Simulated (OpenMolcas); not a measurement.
## Nb⁴⁺ complex: multiconfigurational calculation

System: Nb⁴⁺ with 6 ligands (NH3; octahedron, 2.21 Å), with no charges around it.
Method: state-averaged CASSCF, active space 1 electron in the shell 4d, basis ANO-RCC-VTZP on the metal and ANO-RCC-VDZP on the ligands, DKH2 scalar Hamiltonian, spin-orbit coupling by RASSI with atomic mean-field integrals (OpenMolcas).

**Input file**
```
&GATEWAY
Coord
25

Nb 0.0 0.0 0.0
N 2.210000 0.000000 0.000000
H 2.592099 0.945728 0.000000
H 2.592099 -0.472864 0.819024
H 2.592099 -0.472864 -0.819024
N 0.000000 2.210000 0.000000
H 0.000000 2.592099 0.945728
H 0.819024 2.592099 -0.472864
H -0.819024 2.592099 -0.472864
N -2.210000 0.000000 0.000000
H -2.592099 -0.945728 0.000000
H -2.592099 0.472864 -0.819024
H -2.592099 0.472864 0.819024
N 0.000000 -2.210000 0.000000
H 0.000000 -2.592099 -0.945728
H -0.819024 -2.592099 0.472864
H 0.819024 -2.592099 0.472864
N 0.000000 0.000000 2.210000
H 0.945728 0.000000 2.592099
H -0.472864 0.819024 2.592099
H -0.472864 -0.819024 2.592099
N 0.000000 0.000000 -2.210000
H -0.945728 0.000000 -2.592099
H 0.472864 -0.819024 -2.592099
H 0.472864 0.819024 -2.592099
Basis=Nb.ANO-RCC-VTZP,H.ANO-RCC-VDZP,N.ANO-RCC-VDZP
Group=XYZ
NoMove
AngMom=0.0 0.0 0.0
AMFI
RICD
&SEWARD
&RASSCF
FileOrb=start.orb
Symmetry=1
Spin=2
nActEl=1 0 0
Inactive=24 24
Ras2=5 0
CIRoot=5 5 1
SDav=5
CIMx=300
Iter=150 100
PrWF=0.3
OrbListing=Nothing
MaxOrb=0
LevShft=1.0
>>> COPY $Project.JobIph JOB001
&RASSI
NrOfJobIphs=1 5
1 2 3 4 5
IphNames
JOB001
EJob
SpinOrbit
DIPRint=1.0
SOCoupling=1000.0
Subsets=2
Property=9
'ANGMOM' 1 'ANGMOM' 2 'ANGMOM' 3 'MLTPL  1' 1 'MLTPL  1' 2 'MLTPL  1' 3
'AMFI' 1 'AMFI' 2 'AMFI' 3
SOProperty=3
'ANGMOM' 1 'ANGMOM' 2 'ANGMOM' 3
```

The file start.orb holds starting orbitals from an earlier step. A driver script formed the levels outside the program, from RASSI's spin-orbit matrix and the active-space energies, averaged over the components of each term or state.

Hardware: 1 thread of Arm Neoverse V2, 24 GiB of memory available, shared host.

Command:
```bash
OMP_NUM_THREADS=1 MOLCAS_MEM=2457 MOLCAS_PROJECT=a pymolcas a.inp > a.log  # once for each step of the input, in one work folder
```

**Log (extracts)**
```
--- SEWARD ---
Basis set label: NB.ANO-RCC...7S6P4D2F1G.

      Electronic valence basis set:
      ------------------
      Associated Effective Charge  41.000000 au
      Associated Actual Charge     41.000000 au
      Nuclear Model: Point charge

      Shell  nPrim  nBasis  Cartesian Spherical Contaminant
         s      21       7        X
         p      18       6        X
         d      13       4                 X
         f       6       2                 X
         g       4       1                 X
                  Relativistic Douglas-Kroll-Hess integrals:
                    - DKH order of Hamiltonian: 2
                    - DKH order of Properties : 0
                  Atomic mean-field integrals
--- RASSCF ---
Wave function specifications:
      -----------------------------

      Number of closed shell electrons          96
      Number of electrons in active shells       1
      Max number of holes in RAS1 space          0
      Max nr of electrons in RAS3 space          0
      Number of inactive orbitals               48
      Number of active orbitals                  5
      Number of secondary orbitals             189
      Spin quantum number                      0.5
      State symmetry                             1
Orbital specifications:
      -----------------------

      Symmetry species                           1   2
                                                ag  au
      Frozen orbitals                            0   0
      Inactive orbitals                         24  24
      Active orbitals                            5   0
      RAS1 orbitals                              0   0
      RAS2 orbitals                              5   0
      RAS3 orbitals                              0   0
      Secondary orbitals                        94  95
      Deleted orbitals                           0   0
      Number of basis functions                123 119
      Number of CSFs                             5
      Number of root(s) required                 5
      Iter CI   SX   CI       RASSCF       Energy    max ROT     max BLB   max BLB  Level Ln srch  Step   QN
          iter iter root      energy       change     param      element    value   shift minimum  type update
 Nr of preliminary CI iterations:   1
      Total energies have been shifted. Add                -4000.00 au
        1   1   13    0  -152.18417505    0.00E+00  -1.22E-01*  23  29 1 -2.60E-01*  0.73   0.00    SX    NO
        2   1   13    0  -152.62579599   -4.42E-01*  7.25E-02   23  29 1 -1.77E-01*  0.69   0.00    SX    NO
        3   1   12    0  -152.72664695   -1.01E-01*  3.56E-02   23  29 1 -9.42E-02*  0.77   0.00    SX    NO
        4   1   12    0  -152.75069821   -2.41E-02*  1.99E-02   23  29 1 -5.39E-02*  0.79   0.00    SX    NO
        5   1   12    0  -152.75863015   -7.93E-03*  2.55E-02   23  29 1 -3.23E-02*  0.79   2.46    LS   YES
        6   1   11    0  -152.76290871   -4.28E-03* -7.38E-03   22  45 1  6.84E-03*  0.80   1.14    QN   YES
        7   1   10    0  -152.76327415   -3.65E-04* -3.58E-03   22  45 1  2.49E-03*  0.80   1.49    LS   YES
        8   1   10    0  -152.76331866   -4.45E-05* -1.20E-03    9  44 2 -2.35E-03*  0.80   1.02    QN   YES
        9   1    9    0  -152.76335224   -3.36E-05* -5.49E-04   17  25 1  9.47E-04*  0.80   1.46    LS   YES
       10   1    9    0  -152.76335592   -3.68E-06*  2.55E-04    9  47 2 -6.43E-04*  0.80   1.00    QN   YES
       11   1    8    0  -152.76335894   -3.01E-06*  2.01E-04   17  25 1  3.59E-04*  0.80   1.79    LS   YES
       12   1    8    0  -152.76335966   -7.29E-07* -1.14E-04    6  27 1  3.49E-04*  0.80   1.00    QN   YES
       13   1    8    0  -152.76336008   -4.12E-07* -6.18E-05   17  25 1  1.05E-04*  0.80   1.54    LS   YES
       14   1    7    0  -152.76336013   -5.81E-08* -3.91E-05    3  51 1  1.65E-04*  0.80   1.00    QN   YES
       15   1    6    0  -152.76336019   -5.90E-08* -1.91E-05   22  45 1 -3.65E-05   0.80   1.33    QN   YES
       16   1    6    0  -152.76336020   -7.73E-09   4.79E-06   22  45 1 -1.17E-05   0.80   1.16    QN   YES
      Convergence after 16 iterations
       17   1    6    0  -152.76336020   -6.67E-10   4.79E-06   22  45 1 -3.53E-06   0.80   1.16    QN   YES
      Natural orbitals and occupation numbers for root  1
      sym 1:  -0.000000   1.000000  -0.000000   0.000000   0.000000
      Natural orbitals and occupation numbers for root  2
      sym 1:   0.000000   1.000000  -0.000000   0.000000   0.000000
      Natural orbitals and occupation numbers for root  3
      sym 1:   0.000000  -0.000000   0.000000   1.000000  -0.000000
::    RASSCF root number  1 Total energy:  -4152.83215555
::    RASSCF root number  2 Total energy:  -4152.83063057
::    RASSCF root number  3 Total energy:  -4152.83063057
::    RASSCF root number  4 Total energy:  -4152.66169215
::    RASSCF root number  5 Total energy:  -4152.66169215
--- RASSI ---
SPIN-FREE ENERGIES:
  (Shifted by EMIN (a.u.) =      -4152.8321555523)

 SF State       Relative EMIN(au)   Rel lowest level(eV)    D:o, cm**(-1)

     1             0.0000000000        0.0000000000              0.0000
     2             0.0015249805        0.0414968343            334.6945
     3             0.0015249805        0.0414968343            334.6945
     4             0.1704633985        4.6385453764          37412.3915
     5             0.1704633985        4.6385453764          37412.3915
     Dipole printing threshold changed to   1.00000000E+00
Eigenvalues of complex Hamiltonian:
   -----------------------------------
  (Shifted by EMIN (a.u.) =      -4152.8321555523)

 SO State       Relative EMIN(au)   Rel lowest level(eV)    D:o, cm**(-1)

     1            -0.0009839649        0.0000000000              0.0000
     2            -0.0009839649        0.0000000000              0.0000
     3             0.0001441146        0.0306966083            247.5848
     4             0.0001441146        0.0306966083            247.5848
     5             0.0037546107        0.1289432128           1039.9971
     6             0.0037546107        0.1289432128           1039.9971
     7             0.1705282917        4.6670862603          37642.5893
     8             0.1705282917        4.6670862603          37642.5893
     9             0.1705337059        4.6672335906          37643.7776
    10             0.1705337059        4.6672335906          37643.7776
Weights of the five most important spin-orbit-free states for each spin-orbit state.

 SO State  Total energy (au)           Spin-free states, spin, and weights
 -------------------------------------------------------------------------------------------------------
    1        -0.000984       1 0.5  0.8015    3 0.5  0.0991    2 0.5  0.0991    4 0.5  0.0002    5 0.5  0.0002
    2        -0.000984       1 0.5  0.8015    3 0.5  0.0991    2 0.5  0.0991    4 0.5  0.0002    5 0.5  0.0002
    3         0.000144       2 0.5  0.4998    3 0.5  0.4998    5 0.5  0.0002    4 0.5  0.0002    1 0.5  0.0000
    4         0.000144       2 0.5  0.4998    3 0.5  0.4998    5 0.5  0.0002    4 0.5  0.0002    1 0.5  0.0000
    5         0.003755       3 0.5  0.4009    2 0.5  0.4009    1 0.5  0.1982    4 0.5  0.0000    5 0.5  0.0000
    6         0.003755       3 0.5  0.4009    2 0.5  0.4009    1 0.5  0.1982    4 0.5  0.0000    5 0.5  0.0000
    7         0.170528       4 0.5  0.4998    5 0.5  0.4998    1 0.5  0.0003    2 0.5  0.0001    3 0.5  0.0001
    8         0.170528       4 0.5  0.4998    5 0.5  0.4998    1 0.5  0.0003    2 0.5  0.0001    3 0.5  0.0001
    9         0.170534       5 0.5  0.4998    4 0.5  0.4998    3 0.5  0.0002    2 0.5  0.0002    1 0.5  0.0000
   10         0.170534       5 0.5  0.4998    4 0.5  0.4998    3 0.5  0.0002    2 0.5  0.0002    1 0.5  0.0000
 -------------------------------------------------------------------------------------------------------
```

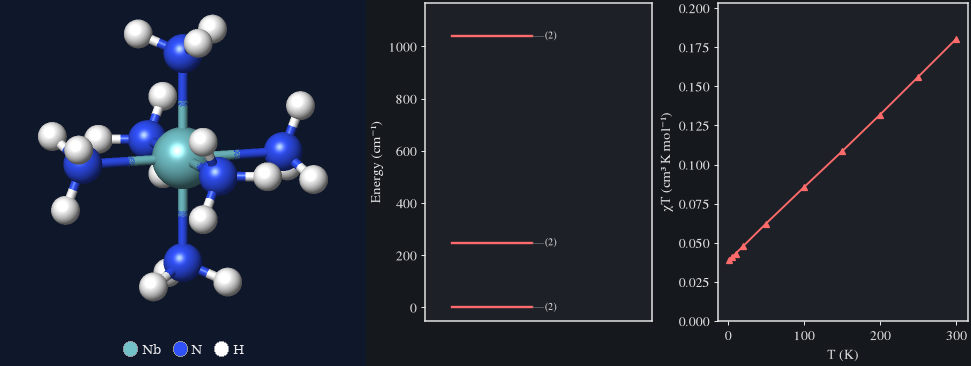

Nb⁴⁺ (4d) with 6 ligands, NH₃, at 2.21 Å (arrangement: octahedron, Ci), and its levels and susceptibility. Labels give the representation in O, Td, D4 or D3 as the site allows (double group for half-integer spin) where it could be assigned and, in brackets, the degeneracy; spin-free states, where drawn, share the zero of the spin-orbit levels. Powder susceptibility by Van Vleck's formula. The ground level is a Kramers doublet, 100 % from states of spin multiplicity 2. Its principal g values are 0.49, 0.49 and 0.86. The next level lies at 248 cm⁻¹. χT is 0.0392 cm³ K mol⁻¹ at 2 K and 0.180 at 300 K, an effective moment of 1.20 μB. The active orbitals hold 73 to 92 % metal character (Löwdin), and the Mulliken charge of the metal is +2.05.

**Results in brief**

```
                                 quantity                value
                                  outcome            converged
      energy of the lowest spin-free term  −4152.83216 hartree
    energy of the lowest spin-orbit level  −4152.83314 hartree
largest spread among components of a term             0.0 cm⁻¹
                                wall time                 38 s
                              peak memory              0.4 GiB
```

**Remarks**

Limits: covalent bonds, ligand orbitals missing from the active space; distances are set from ionic radii, not optimised.
